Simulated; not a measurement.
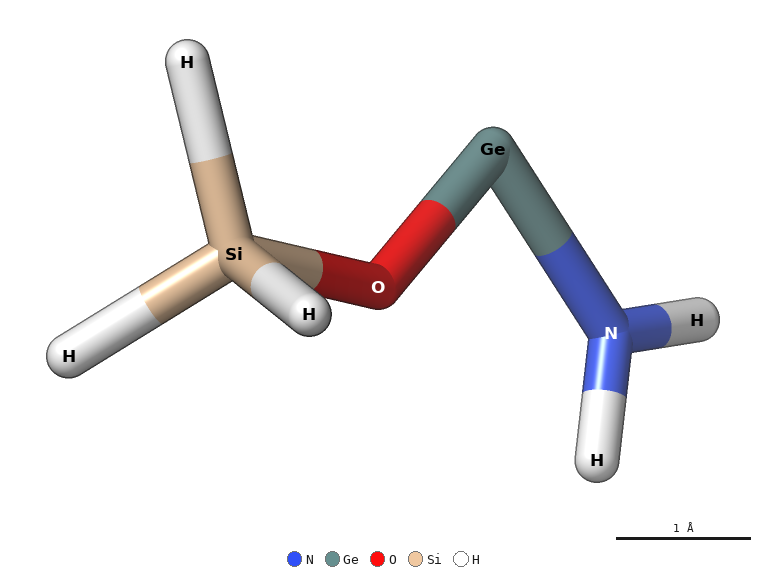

The structure as it stands in the input.

Input file:

```yaml
crystal:
  periodic: [false, false, false]
  atoms:
    - {symbol: N, position_ang: [0.269994, 1.330151, -2.013113]}
    - {symbol: Ge, position_ang: [0.954947, 1.237207, -0.338883]}
    - {symbol: O, position_ang: [-0.067628, -0.168700, 0.141656]}
    - {symbol: Si, position_ang: [-0.250276, -1.071558, 1.491063]}
    - {symbol: H, position_ang: [0.558415, 2.010460, -2.697171]}
    - {symbol: H, position_ang: [-0.441233, 0.697176, -2.347987]}
    - {symbol: H, position_ang: [-1.654451, -0.983116, 1.972610]}
    - {symbol: H, position_ang: [0.064134, -2.494449, 1.194429]}
    - {symbol: H, position_ang: [0.654598, -0.603571, 2.580295]}
basis:
  gaussian: {orbitals: def2-SVP}
magnetization: {spin_polarized: true, initial_magnetization: 0}
hamiltonian: {xc: {name: r2SCAN}, dispersion: rvv10}
md: {timestep: 0.5 fs, n_steps: 50, ensemble: nvt_nose_hoover, temperature: 700, initial_velocities: maxwell_boltzmann, seed: 185}
```

Command:

```sh
dft run in.yaml --threads 4 --pin off --events-out ev --progress --plain --max-ram 10444MiB
```

What the program printed (its end):

```
mean field -67998.01316052 eV, -2498.8808929403 hartree, gradient 1.7e-5 eV, S^2 0.000000; 1 other end points of the search recorded, 0 dependent functions left out
the calculation of the forces begins
reference -67998.01317323 eV, -2498.8808934074 hartree; 33, 33 occupied and 70, 70 virtual orbitals, 1152 factors
md step    50: t =    25.00 fs  T =   381.3 K  F+E_penalty+E_count = -67998.01316052 eV  E_kin = 0.345008 eV  conserved = -67997.67706829 eV  (34 SCF iters)
Total energy: -67998.01317323 eV, -2498.8808934074 hartree
Atom 0 at     0.353917     1.397098    -2.082163 Å, force    -0.639762    -0.512640    -0.425155 eV/Å
Atom 1 at     0.932729     1.259405    -0.370466 Å, force     0.307092     0.057812     0.511009 eV/Å
Atom 2 at     0.010950    -0.194775     0.194413 Å, force    -0.521554    -0.506758     0.570597 eV/Å
Atom 3 at    -0.295360    -1.145211     1.573991 Å, force     2.039801    -0.221771    -1.144761 eV/Å
Atom 4 at     0.711149     2.121875    -2.704165 Å, force    -0.004447    -0.052827     0.149329 eV/Å
Atom 5 at    -0.351697     0.810892    -2.554899 Å, force     0.381097     0.240072     0.300326 eV/Å
Atom 6 at    -1.444082    -0.631451     2.330730 Å, force    -0.636144    -0.213422    -0.066612 eV/Å
Atom 7 at    -0.137624    -2.636898     1.154436 Å, force    -0.822412     0.914657     0.191293 eV/Å
Atom 8 at     0.847399    -1.101681     2.563332 Å, force    -0.103671     0.294877    -0.086025 eV/Å
Dipole moment:    -0.133313     0.182106    -0.371243 e Å
```

Self-consistency was reached.

Timing: a run of the calculation behind this (9 atoms in its input) took 3.4 min on 4 threads of Arm Neoverse V2. The host was shared, so the time is rough. The program was a development build.
